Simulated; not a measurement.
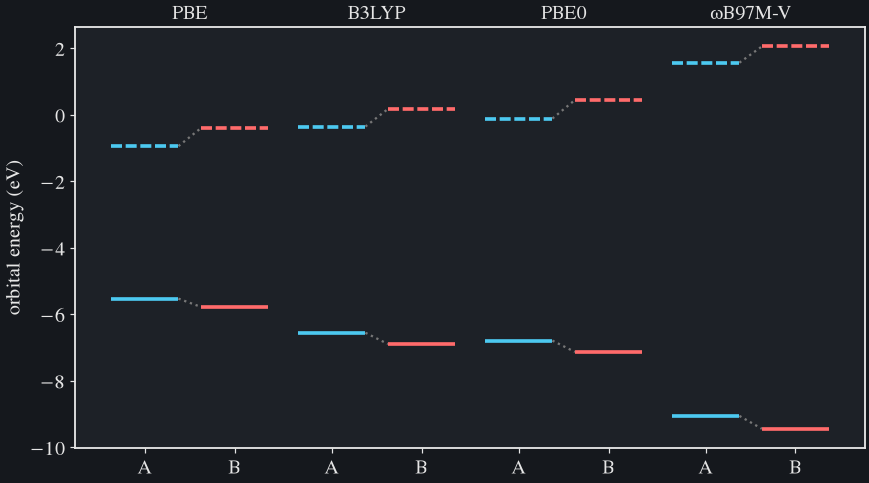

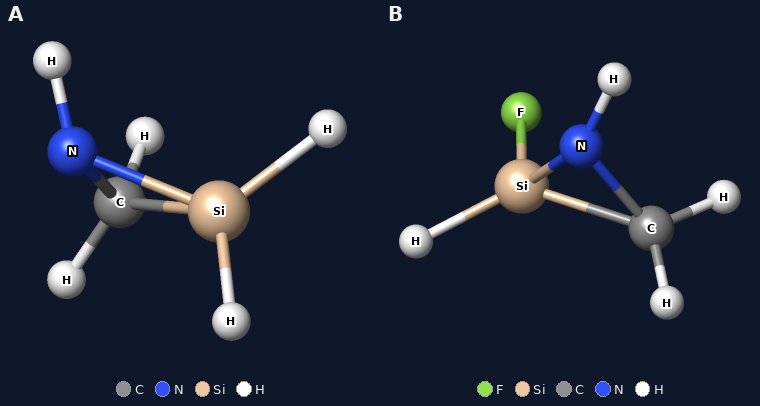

One change: A, CH₅NSi (SMILES C1N[SiH2]1), becomes B, CH₄FNSi (SMILES F[Si@H]1CN1). H on Si is replaced by F. HOMO (solid) and LUMO (dashed) computed in def2-TZVPP at PBE0-D4/def2-TZVP geometries, both minima by their frequencies, gas phase. Empty levels above zero depend strongly on the basis.

What does the change do to HOMO and LUMO?

Answer. PBE: the HOMO falls by 0.25 eV, the LUMO rises by 0.54 eV, and the separation goes from 4.59 to 5.38 eV. B3LYP: the HOMO falls by 0.34 eV, the LUMO rises by 0.53 eV, and the separation goes from 6.20 to 7.07 eV. PBE0: the HOMO falls by 0.34 eV, the LUMO rises by 0.55 eV, and the separation goes from 6.68 to 7.57 eV. ωB97M-V: the HOMO falls by 0.39 eV, the LUMO rises by 0.49 eV, and the separation goes from 10.62 to 11.50 eV.

Do the functionals agree on the effect?

Answer. They agree on the direction for both levels; the HOMO shift lies between −0.39 and −0.25 eV and the LUMO shift between 0.49 and 0.55 eV, while the separations themselves differ by up to 6.1 eV between functionals.
